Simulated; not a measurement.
# Molecular dynamics, with input and output: TiHClF$_{4}$ (part 1 of 5)

- system: TiHClF$_{4}$
- method: RKS PBE0/def2-SVP

It belongs to a series of runs on one base structure; here: dynamics from the highest image of the converged band. Figures and captions count atoms from 1; the log counts them from 0 in places.

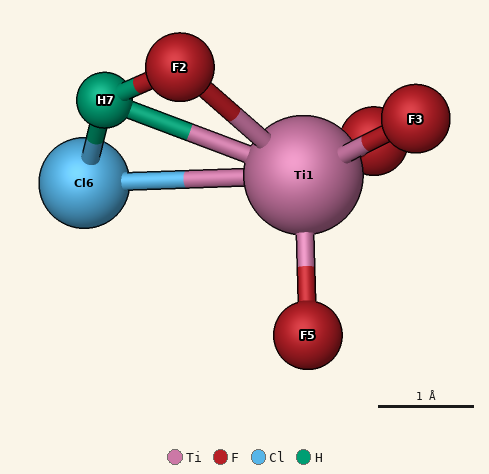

*The structure as given in the input (ball-and-stick view, seen at an oblique angle; atoms are numbered from 1 in the order of the input). Sticks mark near contacts.*

Results in brief

| quantity | value |
| --- | --- |
| outcome | finished |
| mean temperature over the second half | 363 K |
| trajectory | 200 steps, 100 fs |
| ensemble | nve |
| temperature in the input | 300.0 K |
| time step | 0.5 fs |
| potential energy (last step) | −46493.7568 eV |
| mean-field energy (last step) | −46493.7568 eV |
| largest force (length of the vector) (last step) | 1.416 eV/Å |
| hardware | 4 threads of Arm Neoverse V1, 24 GiB of memory available, shared host |
| wall time | 6.8 min (CPU time 26 min) |
| peak memory | 0.29 GiB |

Remarks

So short a trajectory is not equilibrated.

Input
```yaml
crystal:
  periodic: [false, false, false]
  atoms:
    - { symbol: Ti, position_ang: [-0.247979, -0.000177, -0.012433] }
    - { symbol: F, position_ang: [-0.040534, -0.047204, 1.942939] }
    - { symbol: F, position_ang: [1.467995, 0.035866, -0.105946] }
    - { symbol: F, position_ang: [-0.652397, 1.379843, -0.944507] }
    - { symbol: F, position_ang: [-0.622983, -1.432238, -0.872529] }
    - { symbol: Cl, position_ang: [-2.490036, 0.07054, 1.193292] }
    - { symbol: H, position_ang: [-1.200966, -0.006631, 2.017784] }
basis:
  gaussian: { orbitals: def2-SVP }
hamiltonian:
  xc: pbe0
md:
  timestep: 0.5
  n_steps: 200
  ensemble: nve
  temperature: 300.0
  initial_velocities: maxwell_boltzmann
  seed: 10355
```

Run as:
```bash
dft run input.yaml --threads 4 --pin off --max-ram 5120MiB --backend cpu --events-out ev --progress --plain --runs-dir out
```

The program's output
```
Engine: dft, aarch64-unknown-linux-gnu
Functional definition: PBE0
  parameter a = 0.25
  parameter kappa = 0.804
  parameter beta = 0.06672455060314922
  exchange = (1 - a)*pbe_x(kappa = kappa, mu = beta*pi^2/3) + a*exact_x
  correlation = pbe_c(beta = beta)
1182 factors; integrals over basis functions are off by at most 4.1e-4 eV
mean field evaluation 1: about -46484.8833 eV, gradient 7.0e1 eV
mean field evaluation 2: about -46256.3070 eV, gradient 4.1e2 eV
mean field evaluation 4: about -46492.9549 eV, gradient 2.0e1 eV
mean field evaluation 8: about -46493.6638 eV, gradient 8.7e-2 eV
mean field evaluation 16: about -46493.7124 eV, gradient 1.5e-4 eV
mean field -46493.71244140 eV, -1708.6124176512 hartree, gradient 3.3e-5 eV, S^2 0.000000; 0 other end points of the search recorded, 0 dependent functions left out
the calculation of the forces begins
reference -46493.71252345 eV, -1708.6124206664 hartree; 38, 38 occupied and 72, 72 virtual orbitals, 1182 factors
md step     0: t =     0.00 fs  T =   300.0 K  F+E_penalty+E_count = -46493.71244140 eV  E_kin = 0.193890 eV  conserved = -46493.51855140 eV  (30 SCF iters)
these checks for a lower state are left out or cut short: starts, cluster_reference, orbital_swaps, neighbouring_geometries, increment
1182 factors; integrals over basis functions are off by at most 4.2e-4 eV
mean field -46493.71175795 eV, -1708.6123925349 hartree, gradient 1.2e-5 eV, S^2 0.000000; 0 other end points of the search recorded, 0 dependent functions left out
the calculation of the forces begins
reference -46493.71183994 eV, -1708.6123955479 hartree; 38, 38 occupied and 72, 72 virtual orbitals, 1182 factors
md step     1: t =     0.50 fs  T =   298.9 K  F+E_penalty+E_count = -46493.71175795 eV  E_kin = 0.193209 eV  conserved = -46493.51854865 eV  (29 SCF iters)
[... from here on the SCF iterations and repeated set-up lines of each step are left out, up to the last step ...]
md step     2: t =     1.00 fs  T =   296.0 K  F+E_penalty+E_count = -46493.70985396 eV  E_kin = 0.191313 eV  conserved = -46493.51854122 eV  (29 SCF iters)
md step     3: t =     1.50 fs  T =   291.4 K  F+E_penalty+E_count = -46493.70684605 eV  E_kin = 0.188316 eV  conserved = -46493.51852964 eV  (29 SCF iters)
md step     4: t =     2.00 fs  T =   285.3 K  F+E_penalty+E_count = -46493.70291620 eV  E_kin = 0.184401 eV  conserved = -46493.51851516 eV  (29 SCF iters)
md step     5: t =     2.50 fs  T =   278.2 K  F+E_penalty+E_count = -46493.69829695 eV  E_kin = 0.179799 eV  conserved = -46493.51849843 eV  (27 SCF iters)
md step     6: t =     3.00 fs  T =   270.4 K  F+E_penalty+E_count = -46493.69325556 eV  E_kin = 0.174775 eV  conserved = -46493.51848060 eV  (28 SCF iters)
md step     7: t =     3.50 fs  T =   262.4 K  F+E_penalty+E_count = -46493.68807448 eV  E_kin = 0.169611 eV  conserved = -46493.51846320 eV  (28 SCF iters)
md step     8: t =     4.00 fs  T =   254.7 K  F+E_penalty+E_count = -46493.68303048 eV  E_kin = 0.164583 eV  conserved = -46493.51844743 eV  (28 SCF iters)
md step     9: t =     4.50 fs  T =   247.5 K  F+E_penalty+E_count = -46493.67837510 eV  E_kin = 0.159941 eV  conserved = -46493.51843429 eV  (28 SCF iters)
md step    10: t =     5.00 fs  T =   241.2 K  F+E_penalty+E_count = -46493.67431707 eV  E_kin = 0.155892 eV  conserved = -46493.51842478 eV  (28 SCF iters)
md step    11: t =     5.50 fs  T =   236.1 K  F+E_penalty+E_count = -46493.67100761 eV  E_kin = 0.152588 eV  conserved = -46493.51841956 eV  (28 SCF iters)
md step    12: t =     6.00 fs  T =   232.3 K  F+E_penalty+E_count = -46493.66853011 eV  E_kin = 0.150111 eV  conserved = -46493.51841895 eV  (27 SCF iters)
md step    13: t =     6.50 fs  T =   229.7 K  F+E_penalty+E_count = -46493.66689490 eV  E_kin = 0.148472 eV  conserved = -46493.51842296 eV  (27 SCF iters)
md step    14: t =     7.00 fs  T =   228.4 K  F+E_penalty+E_count = -46493.66603912 eV  E_kin = 0.147608 eV  conserved = -46493.51843124 eV  (28 SCF iters)
md step    15: t =     7.50 fs  T =   228.1 K  F+E_penalty+E_count = -46493.66583229 eV  E_kin = 0.147389 eV  conserved = -46493.51844311 eV  (29 SCF iters)
md step    16: t =     8.00 fs  T =   228.4 K  F+E_penalty+E_count = -46493.66608683 eV  E_kin = 0.147629 eV  conserved = -46493.51845767 eV  (28 SCF iters)
md step    17: t =     8.50 fs  T =   229.1 K  F+E_penalty+E_count = -46493.66657300 eV  E_kin = 0.148099 eV  conserved = -46493.51847372 eV  (29 SCF iters)
md step    18: t =     9.00 fs  T =   229.8 K  F+E_penalty+E_count = -46493.66703756 eV  E_kin = 0.148548 eV  conserved = -46493.51848997 eV  (29 SCF iters)
md step    19: t =     9.50 fs  T =   230.1 K  F+E_penalty+E_count = -46493.66722471 eV  E_kin = 0.148719 eV  conserved = -46493.51850528 eV  (29 SCF iters)
md step    20: t =    10.00 fs  T =   229.6 K  F+E_penalty+E_count = -46493.66689668 eV  E_kin = 0.148379 eV  conserved = -46493.51851795 eV  (29 SCF iters)
md step    21: t =    10.50 fs  T =   228.0 K  F+E_penalty+E_count = -46493.66585531 eV  E_kin = 0.147328 eV  conserved = -46493.51852700 eV  (32 SCF iters)
md step    22: t =    11.00 fs  T =   225.0 K  F+E_penalty+E_count = -46493.66395892 eV  E_kin = 0.145427 eV  conserved = -46493.51853165 eV  (27 SCF iters)
md step    23: t =    11.50 fs  T =   220.6 K  F+E_penalty+E_count = -46493.66113533 eV  E_kin = 0.142604 eV  conserved = -46493.51853144 eV  (27 SCF iters)
md step    24: t =    12.00 fs  T =   214.9 K  F+E_penalty+E_count = -46493.65738909 eV  E_kin = 0.138863 eV  conserved = -46493.51852635 eV  (29 SCF iters)
md step    25: t =    12.50 fs  T =   207.8 K  F+E_penalty+E_count = -46493.65280195 eV  E_kin = 0.134285 eV  conserved = -46493.51851698 eV  (29 SCF iters)
md step    26: t =    13.00 fs  T =   199.6 K  F+E_penalty+E_count = -46493.64752547 eV  E_kin = 0.129022 eV  conserved = -46493.51850377 eV  (29 SCF iters)
md step    27: t =    13.50 fs  T =   190.7 K  F+E_penalty+E_count = -46493.64176911 eV  E_kin = 0.123281 eV  conserved = -46493.51848814 eV  (28 SCF iters)
md step    28: t =    14.00 fs  T =   181.5 K  F+E_penalty+E_count = -46493.63578137 eV  E_kin = 0.117309 eV  conserved = -46493.51847187 eV  (28 SCF iters)
md step    29: t =    14.50 fs  T =   172.3 K  F+E_penalty+E_count = -46493.62982664 eV  E_kin = 0.111371 eV  conserved = -46493.51845555 eV  (29 SCF iters)
md step    30: t =    15.00 fs  T =   163.6 K  F+E_penalty+E_count = -46493.62416494 eV  E_kin = 0.105724 eV  conserved = -46493.51844097 eV  (28 SCF iters)
md step    31: t =    15.50 fs  T =   155.7 K  F+E_penalty+E_count = -46493.61902854 eV  E_kin = 0.100599 eV  conserved = -46493.51842929 eV  (28 SCF iters)
md step    32: t =    16.00 fs  T =   148.8 K  F+E_penalty+E_count = -46493.61460400 eV  E_kin = 0.096183 eV  conserved = -46493.51842134 eV  (28 SCF iters)
md step    33: t =    16.50 fs  T =   143.3 K  F+E_penalty+E_count = -46493.61101868 eV  E_kin = 0.092601 eV  conserved = -46493.51841761 eV  (28 SCF iters)
md step    34: t =    17.00 fs  T =   139.1 K  F+E_penalty+E_count = -46493.60833301 eV  E_kin = 0.089915 eV  conserved = -46493.51841818 eV  (27 SCF iters)
md step    35: t =    17.50 fs  T =   136.3 K  F+E_penalty+E_count = -46493.60653862 eV  E_kin = 0.088116 eV  conserved = -46493.51842272 eV  (28 SCF iters)
md step    36: t =    18.00 fs  T =   134.8 K  F+E_penalty+E_count = -46493.60556242 eV  E_kin = 0.087132 eV  conserved = -46493.51843080 eV  (28 SCF iters)
md step    37: t =    18.50 fs  T =   134.4 K  F+E_penalty+E_count = -46493.60527467 eV  E_kin = 0.086833 eV  conserved = -46493.51844150 eV  (29 SCF iters)
md step    38: t =    19.00 fs  T =   134.7 K  F+E_penalty+E_count = -46493.60550172 eV  E_kin = 0.087048 eV  conserved = -46493.51845407 eV  (29 SCF iters)
md step    39: t =    19.50 fs  T =   135.5 K  F+E_penalty+E_count = -46493.60604008 eV  E_kin = 0.087573 eV  conserved = -46493.51846742 eV  (29 SCF iters)
md step    40: t =    20.00 fs  T =   136.5 K  F+E_penalty+E_count = -46493.60667276 eV  E_kin = 0.088192 eV  conserved = -46493.51848054 eV  (28 SCF iters)
md step    41: t =    20.50 fs  T =   137.2 K  F+E_penalty+E_count = -46493.60718561 eV  E_kin = 0.088693 eV  conserved = -46493.51849242 eV  (36 SCF iters)
md step    42: t =    21.00 fs  T =   137.5 K  F+E_penalty+E_count = -46493.60738312 eV  E_kin = 0.088881 eV  conserved = -46493.51850218 eV  (36 SCF iters)
md step    43: t =    21.50 fs  T =   137.1 K  F+E_penalty+E_count = -46493.60710220 eV  E_kin = 0.088594 eV  conserved = -46493.51850840 eV  (31 SCF iters)
md step    44: t =    22.00 fs  T =   135.7 K  F+E_penalty+E_count = -46493.60622704 eV  E_kin = 0.087715 eV  conserved = -46493.51851166 eV  (36 SCF iters)
md step    45: t =    22.50 fs  T =   133.3 K  F+E_penalty+E_count = -46493.60469533 eV  E_kin = 0.086184 eV  conserved = -46493.51851134 eV  (36 SCF iters)
md step    46: t =    23.00 fs  T =   130.0 K  F+E_penalty+E_count = -46493.60250554 eV  E_kin = 0.083999 eV  conserved = -46493.51850702 eV  (35 SCF iters)
md step    47: t =    23.50 fs  T =   125.7 K  F+E_penalty+E_count = -46493.59971912 eV  E_kin = 0.081220 eV  conserved = -46493.51849884 eV  (35 SCF iters)
md step    48: t =    24.00 fs  T =   120.6 K  F+E_penalty+E_count = -46493.59645779 eV  E_kin = 0.077970 eV  conserved = -46493.51848744 eV  (35 SCF iters)
md step    49: t =    24.50 fs  T =   115.2 K  F+E_penalty+E_count = -46493.59289584 eV  E_kin = 0.074422 eV  conserved = -46493.51847348 eV  (35 SCF iters)
md step    50: t =    25.00 fs  T =   109.5 K  F+E_penalty+E_count = -46493.58924870 eV  E_kin = 0.070791 eV  conserved = -46493.51845797 eV  (28 SCF iters)
md step    51: t =    25.50 fs  T =   104.2 K  F+E_penalty+E_count = -46493.58575717 eV  E_kin = 0.067315 eV  conserved = -46493.51844210 eV  (28 SCF iters)
md step    52: t =    26.00 fs  T =    99.4 K  F+E_penalty+E_count = -46493.58266827 eV  E_kin = 0.064241 eV  conserved = -46493.51842727 eV  (28 SCF iters)
md step    53: t =    26.50 fs  T =    95.6 K  F+E_penalty+E_count = -46493.58021391 eV  E_kin = 0.061799 eV  conserved = -46493.51841488 eV  (28 SCF iters)
md step    54: t =    27.00 fs  T =    93.1 K  F+E_penalty+E_count = -46493.57858847 eV  E_kin = 0.060182 eV  conserved = -46493.51840641 eV  (28 SCF iters)
md step    55: t =    27.50 fs  T =    92.1 K  F+E_penalty+E_count = -46493.57792658 eV  E_kin = 0.059523 eV  conserved = -46493.51840317 eV  (28 SCF iters)
md step    56: t =    28.00 fs  T =    92.6 K  F+E_penalty+E_count = -46493.57828262 eV  E_kin = 0.059877 eV  conserved = -46493.51840594 eV  (35 SCF iters)
md step    57: t =    28.50 fs  T =    94.7 K  F+E_penalty+E_count = -46493.57961581 eV  E_kin = 0.061200 eV  conserved = -46493.51841579 eV  (36 SCF iters)
md step    58: t =    29.00 fs  T =    98.0 K  F+E_penalty+E_count = -46493.58178025 eV  E_kin = 0.063347 eV  conserved = -46493.51843307 eV  (36 SCF iters)
md step    59: t =    29.50 fs  T =   102.2 K  F+E_penalty+E_count = -46493.58452600 eV  E_kin = 0.066070 eV  conserved = -46493.51845649 eV  (36 SCF iters)
md step    60: t =    30.00 fs  T =   106.8 K  F+E_penalty+E_count = -46493.58751699 eV  E_kin = 0.069033 eV  conserved = -46493.51848379 eV  (35 SCF iters)
md step    61: t =    30.50 fs  T =   111.2 K  F+E_penalty+E_count = -46493.59036755 eV  E_kin = 0.071857 eV  conserved = -46493.51851099 eV  (36 SCF iters)
md step    62: t =    31.00 fs  T =   114.8 K  F+E_penalty+E_count = -46493.59270326 eV  E_kin = 0.074170 eV  conserved = -46493.51853321 eV  (34 SCF iters)
md step    63: t =    31.50 fs  T =   117.1 K  F+E_penalty+E_count = -46493.59424073 eV  E_kin = 0.075697 eV  conserved = -46493.51854395 eV  (36 SCF iters)
md step    64: t =    32.00 fs  T =   118.1 K  F+E_penalty+E_count = -46493.59487970 eV  E_kin = 0.076341 eV  conserved = -46493.51853840 eV  (36 SCF iters)
md step    65: t =    32.50 fs  T =   118.0 K  F+E_penalty+E_count = -46493.59477604 eV  E_kin = 0.076262 eV  conserved = -46493.51851398 eV  (36 SCF iters)
md step    66: t =    33.00 fs  T =   117.4 K  F+E_penalty+E_count = -46493.59436680 eV  E_kin = 0.075892 eV  conserved = -46493.51847437 eV  (36 SCF iters)
md step    67: t =    33.50 fs  T =   117.4 K  F+E_penalty+E_count = -46493.59430766 eV  E_kin = 0.075878 eV  conserved = -46493.51842953 eV  (29 SCF iters)
md step    68: t =    34.00 fs  T =   119.0 K  F+E_penalty+E_count = -46493.59531600 eV  E_kin = 0.076922 eV  conserved = -46493.51839383 eV  (28 SCF iters)
md step    69: t =    34.50 fs  T =   123.1 K  F+E_penalty+E_count = -46493.59795239 eV  E_kin = 0.079572 eV  conserved = -46493.51838063 eV  (28 SCF iters)
md step    70: t =    35.00 fs  T =   130.0 K  F+E_penalty+E_count = -46493.60241926 eV  E_kin = 0.084023 eV  conserved = -46493.51839659 eV  (28 SCF iters)
md step    71: t =    35.50 fs  T =   139.3 K  F+E_penalty+E_count = -46493.60846325 eV  E_kin = 0.090025 eV  conserved = -46493.51843817 eV  (28 SCF iters)
md step    72: t =    36.00 fs  T =   150.0 K  F+E_penalty+E_count = -46493.61543015 eV  E_kin = 0.096937 eV  conserved = -46493.51849324 eV  (28 SCF iters)
md step    73: t =    36.50 fs  T =   160.8 K  F+E_penalty+E_count = -46493.62244958 eV  E_kin = 0.103903 eV  conserved = -46493.51854640 eV  (28 SCF iters)
md step    74: t =    37.00 fs  T =   170.3 K  F+E_penalty+E_count = -46493.62867029 eV  E_kin = 0.110085 eV  conserved = -46493.51858497 eV  (29 SCF iters)
md step    75: t =    37.50 fs  T =   177.7 K  F+E_penalty+E_count = -46493.63345802 eV  E_kin = 0.114856 eV  conserved = -46493.51860248 eV  (29 SCF iters)
md step    76: t =    38.00 fs  T =   182.4 K  F+E_penalty+E_count = -46493.63650163 eV  E_kin = 0.117903 eV  conserved = -46493.51859884 eV  (35 SCF iters)
md step    77: t =    38.50 fs  T =   184.5 K  F+E_penalty+E_count = -46493.63782176 eV  E_kin = 0.119243 eV  conserved = -46493.51857842 eV  (29 SCF iters)
md step    78: t =    39.00 fs  T =   184.4 K  F+E_penalty+E_count = -46493.63770919 eV  E_kin = 0.119162 eV  conserved = -46493.51854735 eV  (28 SCF iters)
md step    79: t =    39.50 fs  T =   182.8 K  F+E_penalty+E_count = -46493.63663146 eV  E_kin = 0.118120 eV  conserved = -46493.51851174 eV  (28 SCF iters)
md step    80: t =    40.00 fs  T =   180.5 K  F+E_penalty+E_count = -46493.63513709 eV  E_kin = 0.116660 eV  conserved = -46493.51847671 eV  (28 SCF iters)
md step    81: t =    40.50 fs  T =   178.4 K  F+E_penalty+E_count = -46493.63377459 eV  E_kin = 0.115329 eV  conserved = -46493.51844586 eV  (28 SCF iters)
md step    82: t =    41.00 fs  T =   177.3 K  F+E_penalty+E_count = -46493.63303181 eV  E_kin = 0.114610 eV  conserved = -46493.51842162 eV  (28 SCF iters)
md step    83: t =    41.50 fs  T =   177.8 K  F+E_penalty+E_count = -46493.63329325 eV  E_kin = 0.114888 eV  conserved = -46493.51840563 eV  (28 SCF iters)
md step    84: t =    42.00 fs  T =   180.1 K  F+E_penalty+E_count = -46493.63481050 eV  E_kin = 0.116411 eV  conserved = -46493.51839941 eV  (28 SCF iters)
md step    85: t =    42.50 fs  T =   184.6 K  F+E_penalty+E_count = -46493.63768009 eV  E_kin = 0.119276 eV  conserved = -46493.51840388 eV  (33 SCF iters)
md step    86: t =    43.00 fs  T =   190.9 K  F+E_penalty+E_count = -46493.64182765 eV  E_kin = 0.123408 eV  conserved = -46493.51842003 eV  (28 SCF iters)
md step    87: t =    43.50 fs  T =   198.9 K  F+E_penalty+E_count = -46493.64699698 eV  E_kin = 0.128549 eV  conserved = -46493.51844836 eV  (29 SCF iters)
md step    88: t =    44.00 fs  T =   207.7 K  F+E_penalty+E_count = -46493.65274919 eV  E_kin = 0.134262 eV  conserved = -46493.51848769 eV  (29 SCF iters)
md step    89: t =    44.50 fs  T =   216.5 K  F+E_penalty+E_count = -46493.65848429 eV  E_kin = 0.139949 eV  conserved = -46493.51853529 eV  (36 SCF iters)
md step    90: t =    45.00 fs  T =   224.2 K  F+E_penalty+E_count = -46493.66349622 eV  E_kin = 0.144912 eV  conserved = -46493.51858429 eV  (36 SCF iters)
md step    91: t =    45.50 fs  T =   229.7 K  F+E_penalty+E_count = -46493.66708327 eV  E_kin = 0.148459 eV  conserved = -46493.51862413 eV  (36 SCF iters)
md step    92: t =    46.00 fs  T =   232.2 K  F+E_penalty+E_count = -46493.66871726 eV  E_kin = 0.150076 eV  conserved = -46493.51864086 eV  (36 SCF iters)
md step    93: t =    46.50 fs  T =   231.5 K  F+E_penalty+E_count = -46493.66825510 eV  E_kin = 0.149634 eV  conserved = -46493.51862102 eV  (36 SCF iters)
md step    94: t =    47.00 fs  T =   228.3 K  F+E_penalty+E_count = -46493.66612886 eV  E_kin = 0.147569 eV  conserved = -46493.51855940 eV  (35 SCF iters)
md step    95: t =    47.50 fs  T =   224.3 K  F+E_penalty+E_count = -46493.66340256 eV  E_kin = 0.144936 eV  conserved = -46493.51846679 eV  (36 SCF iters)
md step    96: t =    48.00 fs  T =   221.6 K  F+E_penalty+E_count = -46493.66158382 eV  E_kin = 0.143211 eV  conserved = -46493.51837246 eV  (29 SCF iters)
md step    97: t =    48.50 fs  T =   222.6 K  F+E_penalty+E_count = -46493.66216530 eV  E_kin = 0.143851 eV  conserved = -46493.51831472 eV  (28 SCF iters)
md step    98: t =    49.00 fs  T =   228.6 K  F+E_penalty+E_count = -46493.66604279 eV  E_kin = 0.147721 eV  conserved = -46493.51832222 eV  (28 SCF iters)
md step    99: t =    49.50 fs  T =   239.4 K  F+E_penalty+E_count = -46493.67309357 eV  E_kin = 0.154698 eV  conserved = -46493.51839605 eV  (29 SCF iters)
md step   100: t =    50.00 fs  T =   253.2 K  F+E_penalty+E_count = -46493.68216708 eV  E_kin = 0.163659 eV  conserved = -46493.51850779 eV  (28 SCF iters)
md step   101: t =    50.50 fs  T =   267.5 K  F+E_penalty+E_count = -46493.69151188 eV  E_kin = 0.172896 eV  conserved = -46493.51861606 eV  (28 SCF iters)
md step   102: t =    51.00 fs  T =   279.6 K  F+E_penalty+E_count = -46493.69940914 eV  E_kin = 0.180723 eV  conserved = -46493.51868657 eV  (36 SCF iters)
md step   103: t =    51.50 fs  T =   287.8 K  F+E_penalty+E_count = -46493.70470857 eV  E_kin = 0.186005 eV  conserved = -46493.51870400 eV  (36 SCF iters)
md step   104: t =    52.00 fs  T =   291.5 K  F+E_penalty+E_count = -46493.70707865 eV  E_kin = 0.188406 eV  conserved = -46493.51867254 eV  (36 SCF iters)
md step   105: t =    52.50 fs  T =   291.4 K  F+E_penalty+E_count = -46493.70696256 eV  E_kin = 0.188355 eV  conserved = -46493.51860754 eV  (36 SCF iters)
md step   106: t =    53.00 fs  T =   289.1 K  F+E_penalty+E_count = -46493.70535021 eV  E_kin = 0.186822 eV  conserved = -46493.51852781 eV  (32 SCF iters)
md step   107: t =    53.50 fs  T =   286.3 K  F+E_penalty+E_count = -46493.70348737 eV  E_kin = 0.185038 eV  conserved = -46493.51844976 eV  (28 SCF iters)
md step   108: t =    54.00 fs  T =   285.0 K  F+E_penalty+E_count = -46493.70260549 eV  E_kin = 0.184218 eV  conserved = -46493.51838700 eV  (28 SCF iters)
md step   109: t =    54.50 fs  T =   286.8 K  F+E_penalty+E_count = -46493.70369873 eV  E_kin = 0.185349 eV  conserved = -46493.51834978 eV  (28 SCF iters)
```
